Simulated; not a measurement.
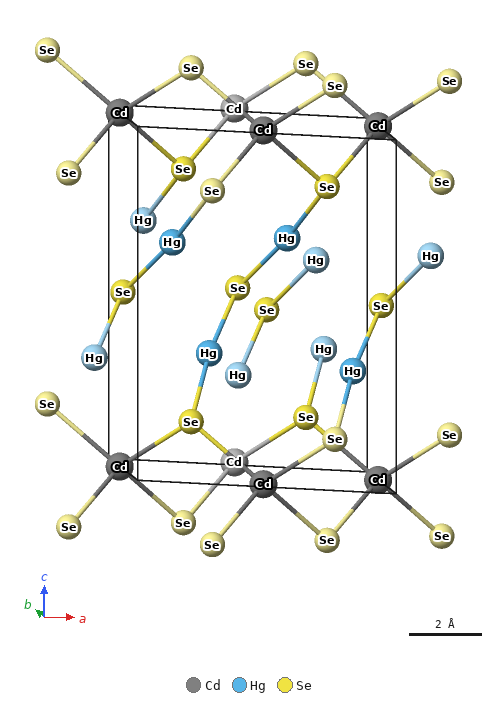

*The input geometry (ball-and-stick view of the cell 2 times as large as that of the calculation, set on its symmetry axes, seen slightly off an axis; neighbours outside the cell are drawn fainter). An atom can appear more than once, as a periodic image.*

Near neighbours in the periodic cell (some may lie outside the picture): Cd has 4 Se at 2.66 to 2.75 Å; Hg has 2 Se at 2.52 to 2.53 Å; Se has 2 Hg at 2.53 Å; Se has 2 Cd at 2.66 to 2.75 Å and 1 Hg at 2.52 Å.

## Single-point calculation of CdHg$_{2}$Se$_{3}$

System: CdHg$_{2}$Se$_{3}$ (C2, 6 atoms in the cell).
Method: DFT, PBE, plane waves, PAW, no spin polarisation.

The structure was made by a generator, so it may or may not be a known phase.

**Log**
```
Engine: dft, x86_64-unknown-linux-gnu
Pseudopotentials: kind: paw
Pseudopotential: Cd, paw, valence charge 20, recommended cutoff 420 eV (normal), Cd.paw
Pseudopotential: Hg, paw, valence charge 20, recommended cutoff 420 eV (normal), Hg.paw
Pseudopotential: Se, paw, valence charge 16, recommended cutoff 420 eV (normal), Se.paw
Functional definition: PBE
  parameter kappa = 0.804
  parameter beta = 0.06672455060314922
  exchange = pbe_x(kappa = kappa, mu = beta*pi^2/3)
  correlation = pbe_c(beta = beta)
Crystal: 6 atoms, lattice volume = 163.803 Å³
Basis set: ecut = 420 eV, 3221 PW (Γ), exchange–correlation on 60×60×144 points (8 copies of the dense FFT grid, shifted against one another)
Bands: 65, of which v1, the nominal top of the filled ones, is band 54 counted from 1 (53 counted from 0)
Symmetry: 2 space group operations
Space group: C2 (ITA 5), of the structure as read, at distance tolerance 5.5e-5 Å
k-points: 78 of 256 (time reversal used)
Non-local potential: Cd, projectors of the file, l = 0: 3, l = 1: 2, l = 2: 2, l = 3: 1
Non-local potential: Hg, projectors of the file, l = 0: 3, l = 1: 2, l = 2: 2, l = 3: 1
Non-local potential: Se, projectors of the file, l = 0: 2, l = 1: 2, l = 2: 3, l = 3: 1
PAW form: soft (Blöchl's): semilocal exchange-correlation on the pseudo side does not see the compensation charge
PAW one-centre angular grid: Cd, 590 points (default); XC on 64 Gauss nodes
PAW one-centre angular grid: Hg, 590 points (default); XC on 64 Gauss nodes
PAW one-centre angular grid: Se, 590 points (default); XC on 64 Gauss nodes
Initial density: superposition of atomic densities (neutral atoms: chi_scale 0, normalization atom), corrected by the library's trained network
Initial wavefunctions: pseudopotential atomic-orbital guess
Functional: x = pbe(κ = 0.804, μ = 0.2195149727645171), c = pbe(β = 0.06672455060314922)
SCF iter   1: F=—  HF=-52290.410238 eV  |F-HF|=—  |Δ(HF+E_count)|=         —  Δρ=1.68e-3  dr2=1.19e-2  ethr=1.77e-3  ⟨swp⟩=6.1  Hψ=17780  notcnv=0  defer=14
preconditioner: auto → Resta (q_TF=auto, 2.545 Å⁻¹)  ε∞=4.7  [insulator: Δε(μ)=0.858 eV  Ē_g=11.073 eV  σ=0.020 eV  W_gap=1.00  n_scr=44 (ndim 8)  ℏωp=21.3 eV  f_vac=0.086  D(μ)=0.00/eV (n_scr^D=0)  ε∞_Penn≈4.7]
SCF iter   2: F=—  HF=-52290.412062 eV  |F-HF|=—  |Δ(HF+E_count)|=   1.82e-3  Δρ=7.62e-4  dr2=1.02e-3  ethr=1.10e-5  ⟨swp⟩=2.0  Hψ=8385  notcnv=0  defer=416
SCF iter   3: F=—  HF=-52290.412096 eV  |F-HF|=—  |Δ(HF+E_count)|=   3.34e-5  Δρ=3.44e-4  dr2=2.18e-4  ethr=9.40e-7  ⟨swp⟩=2.0  Hψ=7902  notcnv=0  defer=260
automatic band count: iteration 3 solves 63 bands in place of 65: the levels show a gap, and the empty bands left out lie too high to hold charge; the band table lists the bands solved (type scf.n_extra_bands for more)
SCF iter   4: F=—  HF=-52290.412144 eV  |F-HF|=—  |Δ(HF+E_count)|=   4.84e-5  Δρ=1.03e-4  dr2=2.26e-5  ethr=2.02e-7  ⟨swp⟩=2.0  Hψ=7928  notcnv=0  defer=260
SCF iter   5: F=—  HF=-52290.412158 eV  |F-HF|=—  |Δ(HF+E_count)|=   1.40e-5  Δρ=3.74e-5  dr2=2.94e-6  ethr=2.09e-8  ⟨swp⟩=2.0  Hψ=7928  notcnv=0  defer=260
SCF iter   6: F=—  HF=-52290.412160 eV  |F-HF|=—  |Δ(HF+E_count)|=   2.13e-6  Δρ=1.12e-5  dr2=2.26e-7  ethr=2.72e-9  ⟨swp⟩=2.0  Hψ=6758  notcnv=0  defer=260
SCF iter   7: F=-52290.412161 eV  HF=-52290.412161 eV  |F-HF|=1.28e-8  |Δ(HF+E_count)|=   2.01e-7  Δρ=3.53e-6  dr2=2.20e-8  ethr=9.26e-11  ⟨swp⟩=7.7  Hψ=20526  notcnv=0
SCF 1 converged in 7 iterations: F = -52290.412161 eV  dr2 = 2.20e-8
  greatest PAW one-centre occupation: 1.000 electrons in one spin orbital (limit 2), on the Hg atom at site 2 (counted from 0), in its partial waves of l = 0
```

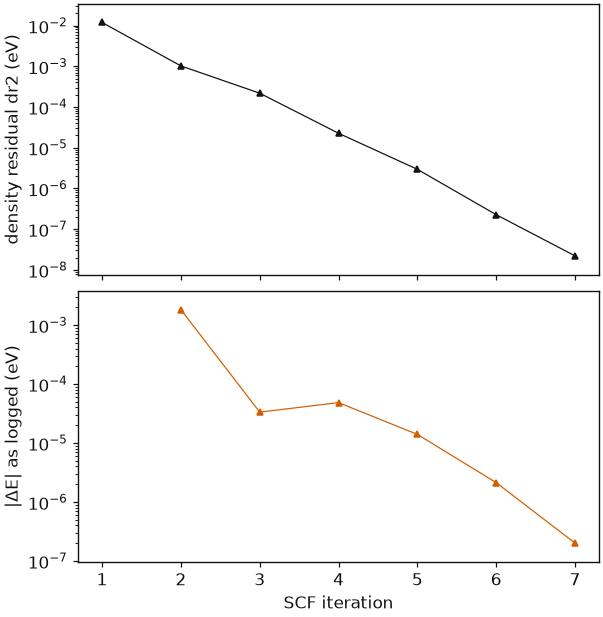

*Convergence of the self-consistent field: density residual dr2 and size of the energy change against the SCF iteration.*

The residual falls at every step.

```
SCF converged after 7 iterations
Free energy (F): -52290.412161 eV
Harris-Foulkes:  -52290.412161 eV  (|F-HF|=1.28e-8)
Internal energy: -52290.412161 eV  (E = F + TS)
E sigma→0 (E₀):  -52290.412161 eV
Fermi energy:    9.109161 eV
--- Per-component energies (eV) ---
  E_band       = -2584.651248
  E_kinetic    = 2065.158189
  E_local      = -17025.574117  (includes V_loc(G=0)·N_el)
  E_nonlocal   = -1607.410735
  E_hartree    = 7894.600744
  E_xc         = -928.638210
  E_vxc        = -1038.540746  (∫ρ·V_xc dr)
  E_paw        = -29706.845402  (= ΣΔE_a)
  E_vpaw       = -767.498533  (= ΣTr[D̂ρ^β])
  E_aug_tail   = 0.000114  (compensation charges beyond the density's cutoff)
  E_ewald      = -12981.702744
  E_smearing   = -0.000000  (= −TS)
  E_closure    = 0.000000  (closes the sum)
  Σ components = -52290.412161   (vs F -52290.412161, Δ=0.00e0)
--- Forces (eV/Å), atoms counted from 1 ---
  atom   1  Cd     0.00000000     0.00252870    -0.00000000
  atom   2  Hg    -0.00065288    -0.00197201     0.00035663
  atom   3  Hg     0.00065288    -0.00197201    -0.00035663
  atom   4  Se     0.00000000     0.00397496    -0.00000000
  atom   5  Se    -0.00319852    -0.00129095     0.00125475
  atom   6  Se     0.00319852    -0.00129095    -0.00125475
  max |Σ_I F_I| component: 2.23e-5 eV/Å
--- Stress (GPa, compression-positive) ---
        0.915913       0.000000      -0.001157
        0.000000       0.896132      -0.000000
       -0.001158      -0.000000       0.893730
  P = ⅓ Tr σ = 0.9019 GPa (9.019 kbar)
--- Band table (eV; the first three rows and the last of 78) ---
  k-point 0: bands = ["-105.6624", "-105.6624", "-93.1459", "-54.2357", "-54.2252", "-54.2248", "-54.2124", "-54.1927", "-54.0851", "-54.0849", "-54.0431", "-54.0431", "-38.5162", "-38.5128", "-38.4022", "-38.3783", "-38.3509", "-38.3343", "-38.3342", "-38.3144", "-38.3144", "-38.2873", "-38.2873", "-38.2170", "-38.2170", "-38.2136", "-38.2136", "-4.3560", "-3.6578", "-3.6523", "0.6534", "0.8092", "0.8423", "0.8753", "0.9393", "1.6783", "1.8598", "2.1118", "2.1651", "2.2970", "2.3318", "2.5728", "2.5795", "2.6336", "2.6338", "4.4683", "4.6020", "7.0323", "7.1372", "7.5324", "7.7691", "8.2672", "8.3439", "8.6243", "9.5216", "11.3912", "11.5245", "12.8527", "13.4591", "14.1919", "14.6919", "14.6992", "15.6438"]
  k-point 1: bands = ["-105.6624", "-105.6624", "-93.1459", "-54.2357", "-54.2252", "-54.2248", "-54.2124", "-54.1927", "-54.0851", "-54.0849", "-54.0431", "-54.0431", "-38.5162", "-38.5128", "-38.4022", "-38.3783", "-38.3509", "-38.3343", "-38.3342", "-38.3144", "-38.3144", "-38.2873", "-38.2873", "-38.2170", "-38.2170", "-38.2136", "-38.2136", "-4.3091", "-3.8980", "-3.4505", "0.6441", "0.8155", "0.8422", "0.8766", "0.9392", "1.6032", "1.8709", "2.1081", "2.2008", "2.3016", "2.3320", "2.5724", "2.5816", "2.6339", "2.6348", "4.2806", "5.0109", "6.5292", "7.1908", "7.6097", "7.7617", "8.2685", "8.4019", "8.6585", "9.8201", "11.0984", "11.4730", "12.8088", "13.8939", "14.2305", "14.4982", "14.9685", "15.5253"]
  k-point 2: bands = ["-105.6624", "-105.6624", "-93.1459", "-54.2357", "-54.2252", "-54.2248", "-54.2124", "-54.1927", "-54.0851", "-54.0849", "-54.0431", "-54.0431", "-38.5162", "-38.5128", "-38.4022", "-38.3783", "-38.3509", "-38.3343", "-38.3342", "-38.3144", "-38.3144", "-38.2873", "-38.2873", "-38.2170", "-38.2170", "-38.2136", "-38.2136", "-4.2246", "-4.0552", "-3.3690", "0.6349", "0.8216", "0.8421", "0.8781", "0.9391", "1.5425", "1.8735", "2.1061", "2.2298", "2.3061", "2.3318", "2.5721", "2.5835", "2.6348", "2.6353", "4.2103", "5.5190", "5.9401", "7.1756", "7.6779", "7.7390", "8.2713", "8.4159", "8.6967", "10.4193", "10.5433", "11.3982", "12.7885", "14.2926", "14.3685", "14.7508", "14.9050", "15.1332"]
  k-point 77: bands = ["-105.6624", "-105.6624", "-93.1459", "-54.2357", "-54.2253", "-54.2248", "-54.2124", "-54.1929", "-54.0852", "-54.0850", "-54.0433", "-54.0432", "-38.5162", "-38.5128", "-38.4021", "-38.3783", "-38.3509", "-38.3343", "-38.3341", "-38.3144", "-38.3144", "-38.2873", "-38.2872", "-38.2170", "-38.2169", "-38.2136", "-38.2135", "-3.9164", "-3.5518", "-3.4570", "0.7749", "0.9018", "0.9527", "0.9545", "0.9636", "1.9009", "1.9249", "2.1600", "2.1661", "2.2831", "2.4306", "2.6668", "2.6803", "2.6913", "2.7411", "4.2348", "4.6957", "5.2685", "5.9512", "6.6826", "6.7295", "6.8033", "7.5107", "7.8986", "10.3124", "11.0320", "11.2724", "12.5055", "13.0480", "13.2821", "14.6950", "15.6483", "16.0125"]
```

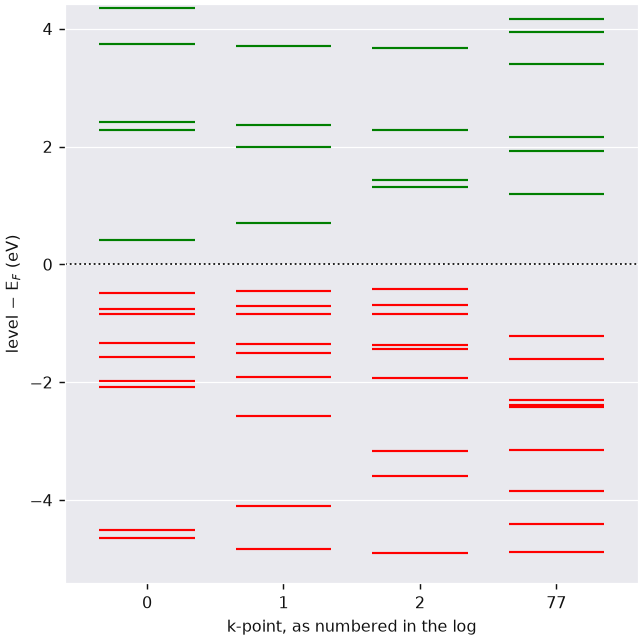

*Kohn–Sham levels near the Fermi level (dotted) at the few k-points that the log prints; levels within 0.02 eV of each other stand side by side.*

Among these points the highest filled and lowest empty levels are 0.82 eV apart, which is the gap on the mesh.

The run was set up as follows.

**The input**
```yaml
crystal:
  lattice:
    - [3.6654115549, -2.2540309499, 0.0411528391]
    - [3.6654115549, 2.2540309499, 0.0411528391]
    - [-0.8711198975, 0.0, 9.9033129029]
  atoms:
    - { symbol: Cd, position: [0.3726431521, 0.6273568479, 0.0] }
    - { symbol: Hg, position: [0.9966462133, 0.3048535855, 0.6685321381] }
    - { symbol: Hg, position: [0.6951464145, 0.0033537867, 0.3314678619] }
    - { symbol: Se, position: [0.4845973048, 0.5154026952, 0.5] }
    - { symbol: Se, position: [0.9623543547, 0.5113874394, 0.1577210935] }
    - { symbol: Se, position: [0.4886125606, 0.0376456453, 0.8422789065] }
basis:
  ecutwfc: 420
kpoints:
  mp_grid: { grid: [8, 8, 4] }
hamiltonian:
  xc: pbe
scf:
  occupations: { method: gaussian, width: 0.02 }
output:
  forces: true
  eigenvalues: true
  stress: true
```

Run as:
```bash
dft run input.yaml --threads 4 --pin off --max-ram 8192MiB --backend cpu --events-out ev --progress --plain --runs-dir out
```

**Summary**

```json
{"quantity": "outcome", "value": "converged"}
{"quantity": "space group (tolerance 0.01 Å)", "value": "C2 (5)"}
{"quantity": "electrons treated", "value": "108"}
{"quantity": "free energy", "value": "−52290.4122 eV"}
{"quantity": "Fermi energy", "value": "9.109 eV"}
{"quantity": "gap on the k-point mesh", "value": "0.82 eV"}
{"quantity": "pressure", "value": "0.90 GPa"}
{"quantity": "largest force (length of the vector)", "value": "0.004 eV/Å"}
{"quantity": "hardware", "value": "4 threads of Intel Xeon (Granite Rapids), 128 GiB of memory available, shared host"}
{"quantity": "wall time", "value": "8.8 s (CPU time 34 s)"}
{"quantity": "peak memory", "value": "0.96 GiB"}
```

Spin–orbit coupling is left out, which matters for Hg.
